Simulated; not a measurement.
Density-of-states calculation of CmCl3 (part 1 of 2)

- system: CmCl3 (8 atoms in the cell)
- method: DFT PBE, spin-orbit coupling, plane waves, PAW

The structure was built on a prototype by a generator; it need not be a known phase. Figures and captions count atoms from 1; the log counts them from 0 in places.

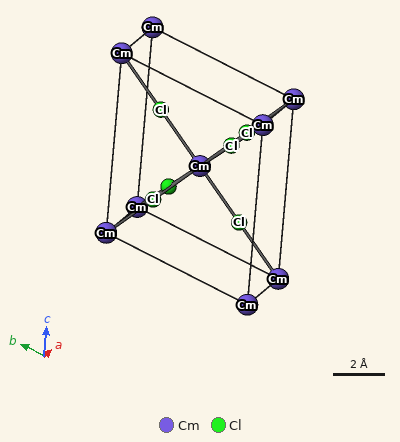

The structure as given in the input (ball-and-stick view of the reduced cell, seen at an oblique angle). Near neighbours in the crystal (not all of them lie inside the picture): Cm has 6 Cl at 2.71 Å; Cl has 2 Cm at 2.71 Å.

The input:
```yaml
crystal:
  lattice:
    - [5.4222700296, -1.0e-10, 5.4222700297]
    - [-1.0e-10, 5.4222700296, 5.4222700297]
    - [-1.0e-10, -1.0e-10, 10.8445400593]
  atoms:
    - { symbol: Cm, position: [0.0, 0.0, 0.0], spin: 7.0, spin_axis: [0.0, 0.0, 1.0] }
    - { symbol: Cl, position: [0.5, 0.0, 0.75] }
    - { symbol: Cl, position: [0.0, 0.0, 0.25] }
    - { symbol: Cl, position: [0.0, 0.5, 0.75] }
    - { symbol: Cm, position: [0.0, 0.0, 0.5], spin: 7.0, spin_axis: [0.0, 0.0, -1.0] }
    - { symbol: Cl, position: [0.5, 0.0, 0.25] }
    - { symbol: Cl, position: [0.0, 0.0, 0.75] }
    - { symbol: Cl, position: [0.0, 0.5, 0.25] }
basis:
  ecutwfc: 420
  ecutrho_ratio: 4
kpoints:
  mp_grid: { grid: [4, 4, 2] }
hamiltonian:
  xc: pbe
scf:
  occupations: { method: gaussian, width: 0.05 }
output:
  forces: true
  stress: true
  eigenvalues: true
  populations: true
  hubbard: { sites: [{ species: Cm, l: f }] }
  dos: { projected: true, de: 0.02 }
  write_density: true
  write_potential: true
  elf: true
  volumetric_format: npy
magnetization:
  noncollinear: true
  spin_orbit: true
```

Machine: 2 threads of Arm Neoverse V2, 24 GiB of memory available, shared host.

Run as:
```bash
dft run input.yaml --threads 2 --pin off --max-ram 3072MiB --backend cpu --events-out ev --progress --plain --runs-dir out
```

What the program printed:
```
Warning: output.stress: scf.convergence.dr2_threshold = 1e-7 eV (the SCF's general default) is looser than the 8e-10 eV advised for a printed stress (1e-10 eV for each atom of the cell: 8). What an SCF threshold leaves in a stress goes as its square root, and in the free energy as the threshold itself, and one threshold admits the most on a small cell: of the crystals measured, under no hybrid functional and no lock of the moments, on runs that ended without the residual-converged pass, on stresses that held no estimate of that error, the worst erred by over 100 MPa in a component at 1e-7 eV an atom and by under 5 at 1e-10. Set scf.convergence.dr2_threshold to 8e-10 eV or tighter. The threshold is an SCF's pass mark: one that does not reach it within its budget of iterations ends unconverged, or closes short of it on a stop that the run arms, and scf.convergence.dr2_threshold's page says what that costs each kind of run
Cm: projections on atomic orbitals take those of the free atom [Xe 4f14 5d10] 5f7 6s2 6p6 6d1 7s2, of charge +0.00 (hamiltonian.pseudopotentials.projection_atoms); the dataset's partial waves leave at most 2.6e-5 of an orbital's norm unspanned inside its sphere
band count auto-derived: 102, from the close of a first SCF at 94 (N_el = 78.0; filled up to band 78; 94 by the electrons, moments and atoms)
Engine: dft, aarch64-unknown-linux-gnu
Pseudopotentials: kind: paw_fr
Pseudopotential: Cm, paw_fr, valence charge 18, recommended cutoff 420 eV (normal), Cm.paw#standard-fr
Pseudopotential: Cl, paw_fr, valence charge 7, recommended cutoff 420 eV (normal), Cl.paw#standard-fr
Functional definition: PBE
  parameter kappa = 0.804
  parameter beta = 0.06672455060314922
  exchange = pbe_x(kappa = kappa, mu = beta*pi^2/3)
  correlation = pbe_c(beta = beta)
Crystal: 8 atoms, lattice volume = 318.840 Å³
Basis set: ecut = 420 eV, 6231 PW (Γ), exchange–correlation on 108×108×150 points (8 copies of the dense FFT grid, shifted against one another)
Bands: 94, of which v1, the nominal top of the filled ones, is band 78 counted from 1 (77 counted from 0)
Symmetry: 16 space group operations + 16 with time reversal
Magnetic group: BNS 140.550 (UNI 1210), of the structure as read, at distance tolerance 6.8e-5 Å
k-points: 10 of 32
Projection manifold: j_resolved (fully-relativistic pseudo-atomic orbitals)
Non-local potential: Cm, projectors of the file, l = 0: 3, l = 1: 4, l = 2: 4, l = 3: 6
Non-local potential: Cl, projectors of the file, l = 0: 2, l = 1: 4, l = 2: 4
PAW form: soft (Blöchl's): semilocal exchange-correlation on the pseudo side does not see the compensation charge
PAW one-centre angular grid: Cm, 590 points (default); XC on 64 Gauss nodes
PAW one-centre angular grid: Cl, 110 points (default); XC on 64 Gauss nodes
Initial density: superposition of atomic densities (chi_scale 0.1, normalization cell, long waves kept (reshape's long-wave potential 0.03 eV rms))
Starting moments: Σ|m| = 14 μB on 2 of 8 sites
Initial wavefunctions: pseudopotential atomic-orbital guess
Functional: x = pbe(κ = 0.804, μ = 0.2195149727645171), c = pbe(β = 0.06672455060314922)
SCF iter   1: F=—  HF=-39144.563810 eV  |F-HF|=—  |Δ(HF+E_count)|=         —  Δρ=4.15e-1  dr2=9.22e2  dr2_m=3.91e1  ethr=3.10e-3  |M|=7.24e-17 ∫|m|=1.50e0 μB  |m|>n=0.0e0 m-floor=0.0e0 τ_xc=3.2e-11 mc-row=0.0e0  β_m=0.30  ⟨swp⟩=5.3  Hψ=3984  notcnv=0
preconditioner: auto → none  [metal: Δε(μ)=0.008 eV  Ē_g=6.610 eV  σ=0.050 eV  W_gap=0.09  n_scr=58 (ndim 8)  ℏωp=17.1 eV  f_vac=0.266  D(μ)=17.47/eV (n_scr^D=168)  sad-step TF]
SCF iter   2: F=—  HF=-39128.734166 eV  |F-HF|=—  |Δ(HF+E_count)|=    1.58e1  Δρ=2.69e-1  dr2=2.44e2  dr2_m=5.10e-1  ethr=3.10e-3  |M|=5.96e-16 ∫|m|=9.61e0 μB  |m|>n=0.0e0 m-floor=0.0e0 τ_xc=1.2e-3 mc-row=0.0e0  β_m=0.30  ⟨swp⟩=9.1  Hψ=3667  notcnv=0  defer=62
SCF iter   3: F=—  HF=-39109.293092 eV  |F-HF|=—  |Δ(HF+E_count)|=    1.94e1  Δρ=1.39e-1  dr2=1.88e1  dr2_m=1.43e1  ethr=3.10e-3  |M|=6.37e-16 ∫|m|=1.23e1 μB  |m|>n=0.0e0 m-floor=0.0e0 τ_xc=1.5e-2 mc-row=0.0e0  β_m=1.00  ⟨swp⟩=5.9  Hψ=2435  notcnv=0  defer=54
SCF iter   4: F=—  HF=-39101.332127 eV  |F-HF|=—  |Δ(HF+E_count)|=    7.96e0  Δρ=4.83e-2  dr2=8.94e0  dr2_m=7.71e-1  ethr=3.10e-3  |M|=6.22e-16 ∫|m|=1.27e1 μB  |m|>n=4.2e-4 m-floor=4.2e-4 τ_xc=1.5e-1 mc-row=4.2e-4  β_m=1.00  ⟨swp⟩=3.2  Hψ=1956  notcnv=0  defer=106
SCF iter   5: F=—  HF=-39102.702689 eV  |F-HF|=—  |Δ(HF+E_count)|=    1.37e0  Δρ=2.29e-2  dr2=2.28e0  dr2_m=2.94e-1  ethr=3.10e-3  |M|=9.01e-16 ∫|m|=1.29e1 μB  |m|>n=1.5e-4 m-floor=1.5e-4 τ_xc=1.1e-1 mc-row=1.5e-4  β_m=0.30  ⟨swp⟩=3.1  Hψ=1948  notcnv=0  defer=106
Mixer restart at iter 5: flushing history
spin-set hold released at iteration 5 (site moments contracting): the magnetisation degrees of freedom join the quasi-Newton model from the next iteration; the mixer history was flushed
SCF iter   6: F=—  HF=-39104.677804 eV  |F-HF|=—  |Δ(HF+E_count)|=    1.98e0  Δρ=1.64e-2  dr2=8.55e-2  dr2_m=2.64e-1  ethr=2.93e-3  |M|=4.87e-16 ∫|m|=1.29e1 μB  |m|>n=0.0e0 m-floor=0.0e0 τ_xc=7.9e-2 mc-row=0.0e0  β_m=0.54  ⟨swp⟩=3.0  Hψ=1954  notcnv=0  defer=108
SCF iter   7: F=—  HF=-39107.544937 eV  |F-HF|=—  |Δ(HF+E_count)|=    2.87e0  Δρ=1.70e-2  dr2=1.36e0  dr2_m=3.27e-2  ethr=1.10e-4  |M|=3.52e-16 ∫|m|=1.33e1 μB  |m|>n=0.0e0 m-floor=0.0e0 τ_xc=3.2e-2 mc-row=0.0e0  β_m=0.49  ⟨swp⟩=5.1  Hψ=2846  notcnv=0  defer=104
SCF iter   8: F=—  HF=-39107.294496 eV  |F-HF|=—  |Δ(HF+E_count)|=   2.50e-1  Δρ=3.19e-3  dr2=3.70e-3  dr2_m=8.22e-3  ethr=1.10e-4  |M|=9.63e-16 ∫|m|=1.33e1 μB  |m|>n=0.0e0 m-floor=0.0e0 τ_xc=2.2e-2 mc-row=0.0e0  β_m=0.60  ⟨swp⟩=3.6  Hψ=2506  notcnv=0  defer=104
SCF iter   9: F=—  HF=-39107.296004 eV  |F-HF|=—  |Δ(HF+E_count)|=   1.51e-3  Δρ=1.28e-3  dr2=5.47e-4  dr2_m=1.37e-3  ethr=4.75e-6  |M|=1.20e-15 ∫|m|=1.33e1 μB  |m|>n=0.0e0 m-floor=0.0e0 τ_xc=2.0e-2 mc-row=0.0e0  β_m=0.63  ⟨swp⟩=2.0  Hψ=1924  notcnv=0  defer=106
SCF iter  10: F=—  HF=-39107.296191 eV  |F-HF|=—  |Δ(HF+E_count)|=   1.87e-4  Δρ=2.24e-4  dr2=1.98e-4  dr2_m=5.99e-5  ethr=7.01e-7  |M|=1.02e-15 ∫|m|=1.33e1 μB  |m|>n=0.0e0 m-floor=0.0e0 τ_xc=1.9e-2 mc-row=0.0e0  β_m=0.73  ⟨swp⟩=2.0  Hψ=1594  notcnv=0  defer=106
SCF iter  11: F=—  HF=-39107.296168 eV  |F-HF|=—  |Δ(HF+E_count)|=   2.23e-5  Δρ=4.96e-5  dr2=1.79e-6  dr2_m=3.73e-6  ethr=2.54e-7  |M|=1.02e-15 ∫|m|=1.33e1 μB  |m|>n=0.0e0 m-floor=0.0e0 τ_xc=1.9e-2 mc-row=0.0e0  β_m=0.87  ⟨swp⟩=2.0  Hψ=1594  notcnv=0  defer=106
SCF iter  12: F=—  HF=-39107.296043 eV  |F-HF|=—  |Δ(HF+E_count)|=   1.25e-4  Δρ=1.28e-5  dr2=8.82e-7  dr2_m=9.65e-8  ethr=2.29e-9  |M|=5.28e-16 ∫|m|=1.33e1 μB  |m|>n=0.0e0 m-floor=0.0e0 τ_xc=1.8e-2 mc-row=0.0e0  β_m=0.77  ⟨swp⟩=2.0  Hψ=1614  notcnv=0  defer=106
SCF iter  13: F=—  HF=-39107.296043 eV  |F-HF|=—  |Δ(HF+E_count)|=   2.15e-7  Δρ=5.54e-6  dr2=1.53e-7  dr2_m=2.17e-8  ethr=1.13e-9  |M|=7.56e-16 ∫|m|=1.33e1 μB  |m|>n=0.0e0 m-floor=0.0e0 τ_xc=1.8e-2 mc-row=0.0e0  β_m=0.70  ⟨swp⟩=2.0  Hψ=1448  notcnv=0  defer=106
SCF iter  14: F=-39107.296043 eV  HF=-39107.296043 eV  |F-HF|=1.94e-9  |Δ(HF+E_count)|=   3.95e-8  Δρ=1.04e-6  dr2=3.86e-9  dr2_m=7.25e-10  ethr=1.28e-10  |M|=7.15e-16 ∫|m|=1.33e1 μB  |m|>n=0.0e0 m-floor=0.0e0 τ_xc=1.8e-2 mc-row=0.0e0  ⟨swp⟩=13.4  Hψ=4675  notcnv=0
SCF 1, on 94 bands, converged in 14 iterations: F = -39107.296043 eV; the run's SCF on all bands comes behind
  greatest PAW one-centre occupation: 0.993 electrons in one spin orbital (limit 2), on the Cm atom at site 4 (counted from 0), in its partial waves of l = 0
The result of the SCF on 94 bands, without a stress, told ahead of the SCF on all bands, whose result is the run's:
SCF converged after 14 iterations
Magnetization: |M| = 0.0000 μB,  M = (-0.0000, +0.0000, +0.0000) μB
Absolute magnetization: 13.2830 μB (∫|m|, with the PAW one-centre terms)
  site 0: m = (-0.0000, -0.0000, +6.2843) μB, |m| = 6.2843 μB  (R = 1.12 Å)
  site 1: m = (-0.0000, -0.0000, +0.0000) μB, |m| = 0.0000 μB  (R = 1.12 Å)
  site 2: m = (+0.0000, +0.0000, +0.0000) μB, |m| = 0.0000 μB  (R = 1.12 Å)
  site 3: m = (+0.0000, -0.0000, +0.0000) μB, |m| = 0.0000 μB  (R = 1.12 Å)
  site 4: m = (+0.0000, +0.0000, -6.2843) μB, |m| = 6.2843 μB  (R = 1.12 Å)
  site 5: m = (+0.0000, +0.0000, -0.0000) μB, |m| = 0.0000 μB  (R = 1.12 Å)
  site 6: m = (-0.0000, -0.0000, +0.0000) μB, |m| = 0.0000 μB  (R = 1.12 Å)
  site 7: m = (-0.0000, +0.0000, -0.0000) μB, |m| = 0.0000 μB  (R = 1.12 Å)
Free energy (F): -39107.296043 eV
Harris-Foulkes:  -39107.296043 eV  (|F-HF|=1.94e-9)
Internal energy: -39107.296043 eV  (E = F + TS)
E sigma→0 (E₀):  -39107.296043 eV
Fermi energy:    2.052389 eV
--- Per-component energies (eV) ---
  E_band       = -608.053326
  E_kinetic    = 1673.645078
  E_local      = -8720.302443  (includes V_loc(G=0)·N_el)
  E_nonlocal   = 1729.689548
  E_hartree    = 3380.961941
  E_xc         = -989.717670
  E_vxc        = -1109.980529  (∫ρ·V_xc dr)
  E_paw        = -31985.240739  (= ΣΔE_a)
  E_vpaw       = -943.032669  (= ΣTr[D̂ρ^β])
  E_aug_tail   = 0.000535  (compensation charges beyond the density's cutoff)
  E_ewald      = -4196.332293
  E_smearing   = -0.000000  (= −TS)
  E_closure    = 0.000000  (closes the sum)
  Σ components = -39107.296043   (vs F -39107.296043, Δ=0.00e0)
--- Forces (eV/Å), atoms counted from 1 ---
  atom   1  Cm    -0.00000000    -0.00000000     0.00000000
  atom   2  Cl    -0.00000000     0.00000000     0.00000000
  atom   3  Cl    -0.00000000    -0.00000000     0.00000000
  atom   4  Cl     0.00000000     0.00000000     0.00000000
  atom   5  Cm    -0.00000000     0.00000000     0.00000000
  atom   6  Cl    -0.00000000     0.00000000     0.00000000
  atom   7  Cl    -0.00000000     0.00000000     0.00000000
  atom   8  Cl     0.00000000     0.00000000     0.00000000
  max |Σ_I F_I| component: 1.19e-18 eV/Å
--- Band table (eV; the first three rows and the last of 10) ---
  k-point 0: bands = ["-49.0989", "-49.0989", "-45.5165", "-45.5165", "-27.5652", "-27.5652", "-26.6234", "-26.6234", "-16.7972", "-16.7972", "-15.9390", "-15.9390", "-15.2204", "-15.2204", "-14.6460", "-14.6460", "-12.8611", "-12.8611", "-12.5837", "-12.5837", "-12.5780", "-12.5780", "-12.4784", "-12.4784", "-11.7597", "-11.7597", "-11.7025", "-11.7025", "-3.1146", "-3.1146", "-2.2812", "-2.2812", "-2.2716", "-2.2716", "-1.7925", "-1.7925", "-1.4435", "-1.4435", "-1.4398", "-1.4398", "-1.3730", "-1.3730", "-1.2959", "-1.2959", "-1.1829", "-1.1829", "-0.8314", "-0.8314", "-0.8267", "-0.8267", "-0.8057", "-0.8057", "-0.7554", "-0.7554", "-0.6345", "-0.6345", "-0.5729", "-0.5729", "-0.2647", "-0.2647", "0.0472", "0.0472", "0.0710", "0.0710", "0.1741", "0.1741", "0.2383", "0.2383", "0.2415", "0.2415", "0.3047", "0.3047", "0.5171", "0.5171", "0.5462", "0.5462", "0.8918", "0.8918", "3.3006", "3.3006", "3.3431", "3.3431", "3.5788", "3.5788", "3.8965", "3.8965", "3.9468", "3.9468", "4.0164", "4.0164", "4.3345", "4.3345", "4.7355", "4.7355"]
  k-point 1: bands = ["-49.0989", "-49.0989", "-45.5165", "-45.5165", "-27.5652", "-27.5652", "-26.6234", "-26.6234", "-16.7917", "-16.7917", "-15.8986", "-15.8986", "-15.3035", "-15.3035", "-14.7001", "-14.7001", "-12.6055", "-12.6055", "-12.5862", "-12.5862", "-12.3256", "-12.3256", "-12.2399", "-12.2399", "-12.1646", "-12.1646", "-12.0140", "-12.0140", "-2.3053", "-2.3053", "-2.2688", "-2.2688", "-1.8700", "-1.8700", "-1.8359", "-1.8359", "-1.7070", "-1.7070", "-1.6052", "-1.6052", "-1.1558", "-1.1558", "-1.1194", "-1.1194", "-1.0982", "-1.0982", "-1.0585", "-1.0585", "-0.9900", "-0.9900", "-0.9731", "-0.9731", "-0.7123", "-0.7123", "-0.6543", "-0.6543", "-0.5507", "-0.5507", "-0.2963", "-0.2963", "-0.1990", "-0.1990", "-0.1648", "-0.1648", "-0.0851", "-0.0851", "-0.0251", "-0.0251", "0.0573", "0.0573", "0.1931", "0.1931", "0.3644", "0.3644", "0.4495", "0.4495", "0.7851", "0.7851", "3.2152", "3.2152", "3.3228", "3.3228", "3.5353", "3.5353", "3.7372", "3.7372", "3.8632", "3.8632", "3.9892", "3.9892", "4.2275", "4.2275", "5.5785", "5.5785"]
  k-point 2: bands = ["-49.0989", "-49.0989", "-45.5165", "-45.5165", "-27.5652", "-27.5652", "-26.6234", "-26.6234", "-16.7945", "-16.7945", "-15.9242", "-15.9242", "-15.2504", "-15.2504", "-14.6733", "-14.6733", "-12.7888", "-12.7888", "-12.5812", "-12.5812", "-12.5351", "-12.5351", "-12.3257", "-12.3257", "-11.9826", "-11.9826", "-11.7353", "-11.7353", "-2.9236", "-2.9236", "-2.2812", "-2.2812", "-2.0518", "-2.0518", "-1.8396", "-1.8396", "-1.4787", "-1.4787", "-1.4345", "-1.4345", "-1.2711", "-1.2711", "-1.1828", "-1.1828", "-1.1698", "-1.1698", "-0.8606", "-0.8606", "-0.8292", "-0.8292", "-0.8068", "-0.8068", "-0.7480", "-0.7480", "-0.6483", "-0.6483", "-0.6138", "-0.6138", "-0.3378", "-0.3378", "-0.2104", "-0.2104", "-0.0729", "-0.0729", "0.0453", "0.0453", "0.0745", "0.0745", "0.2177", "0.2177", "0.3119", "0.3119", "0.3761", "0.3761", "0.5252", "0.5252", "0.8437", "0.8437", "3.2466", "3.2466", "3.3276", "3.3276", "3.5719", "3.5719", "3.8553", "3.8553", "3.9172", "3.9172", "3.9977", "3.9977", "4.2700", "4.2700", "4.8458", "4.8458"]
  k-point 9: bands = ["-49.0989", "-49.0989", "-45.5165", "-45.5165", "-27.5652", "-27.5652", "-26.6234", "-26.6234", "-16.7977", "-16.7977", "-15.9018", "-15.9018", "-15.2895", "-15.2895", "-14.6459", "-14.6459", "-12.7653", "-12.7653", "-12.6781", "-12.6781", "-12.5758", "-12.5758", "-12.2314", "-12.2314", "-11.9915", "-11.9915", "-11.7040", "-11.7040", "-2.8468", "-2.8468", "-2.5841", "-2.5841", "-2.2766", "-2.2766", "-1.5408", "-1.5408", "-1.4376", "-1.4376", "-1.3620", "-1.3620", "-1.2987", "-1.2987", "-0.8539", "-0.8539", "-0.8238", "-0.8238", "-0.8173", "-0.8173", "-0.7640", "-0.7640", "-0.7366", "-0.7366", "-0.6766", "-0.6766", "-0.6606", "-0.6606", "-0.6329", "-0.6329", "-0.6219", "-0.6219", "-0.5658", "-0.5658", "-0.2790", "-0.2790", "-0.0352", "-0.0352", "0.0363", "0.0363", "0.2192", "0.2192", "0.2908", "0.2908", "0.3143", "0.3143", "0.5069", "0.5069", "0.8569", "0.8569", "3.2992", "3.2992", "3.3531", "3.3531", "3.5699", "3.5699", "3.8143", "3.8143", "3.9180", "3.9180", "4.0142", "4.0142", "4.3283", "4.3283", "4.8944", "4.8944"]
Bands: 102, of which v1, the nominal top of the filled ones, is band 78 counted from 1 (77 counted from 0)
Projection manifold: j_resolved (fully-relativistic pseudo-atomic orbitals)
Initial density: handed on by an earlier stage of this run
Starting moments: Σ|m| = 14 μB on 2 of 8 sites; this step starts from the density that it was given
iter 1 solved again at ethr=1.37e-7 eV; its pass at ethr=3.10e-3 eV (dr2=1.07e-4 eV) is discarded
SCF iter   1: F=—  HF=-39107.296163 eV  |F-HF|=—  |Δ(HF+E_count)|=         —  Δρ=1.41e-6  dr2=7.68e-9  dr2_m=8.16e-10  ethr=1.37e-7  |M|=9.22e-16 ∫|m|=1.33e1 μB  |m|>n=0.0e0 m-floor=0.0e0 τ_xc=1.8e-2 mc-row=0.0e0  β_m=0.30  ⟨swp⟩=3.5  Hψ=8107  notcnv=0
eigensolver tolerance schedule: the retry pair's looser diagonalisation over-reported the residual by 13915.56 of it (diagonalisation noise at 1.60 of the residual, at the tolerance the schedule requests for it); recorded, not acted on — ethr = c·dr2/N_el stays at c = 1.0e-1
preconditioner: auto → Resta (q_TF=auto, 2.158 Å⁻¹)  ε∞=4.7  [insulator: Δε(μ)=2.323 eV  Ē_g=9.086 eV  σ=0.050 eV  W_gap=1.00  n_scr=58 (ndim 8)  ℏωp=17.4 eV  f_vac=0.306  D(μ)=0.00/eV (n_scr^D=0)  ε∞_Penn≈4.7]
spin=Noncollinear: Resta preconditioning applied to the charge; magnetization (m_x, m_y, m_z) channels mix plain (no charge-response kernel on spin).
SCF iter   2: F=—  HF=-39107.296043 eV  |F-HF|=—  |Δ(HF+E_count)|=   1.20e-4  Δρ=4.81e-7  dr2=6.17e-10  dr2_m=3.99e-10  ethr=9.85e-12  |M|=7.98e-16 ∫|m|=1.33e1 μB  |m|>n=0.0e0 m-floor=0.0e0 τ_xc=1.8e-2 mc-row=0.0e0  β_m=0.37  ⟨swp⟩=14.5  Hψ=7565  notcnv=0
SCF iter   3: F=-39107.296043 eV  HF=-39107.296043 eV  |F-HF|=1.16e-10  |Δ(HF+E_count)|=  2.47e-10  Δρ=3.33e-7  dr2=1.78e-10  dr2_m=1.81e-10  ethr=1.00e-12  |M|=1.22e-15 ∫|m|=1.33e1 μB  |m|>n=0.0e0 m-floor=0.0e0 τ_xc=1.8e-2 mc-row=0.0e0  ⟨swp⟩=4.5  Hψ=5042  notcnv=0
SCF 2 converged in 3 iterations: F = -39107.296043 eV  dr2 = 1.78e-10
```

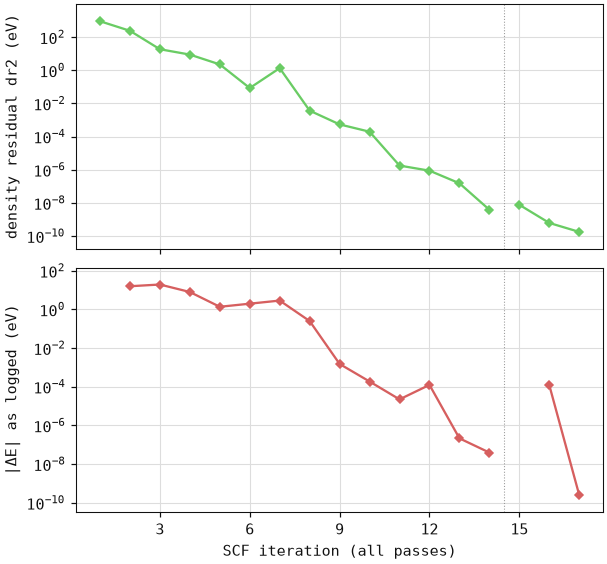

Convergence of the self-consistent field: density residual dr2 and size of the energy change against the SCF iteration. The dotted line parts a first SCF on fewer bands from the closing SCF on all bands, which starts from the first one's density. The passes take 14 and 3 iterations.
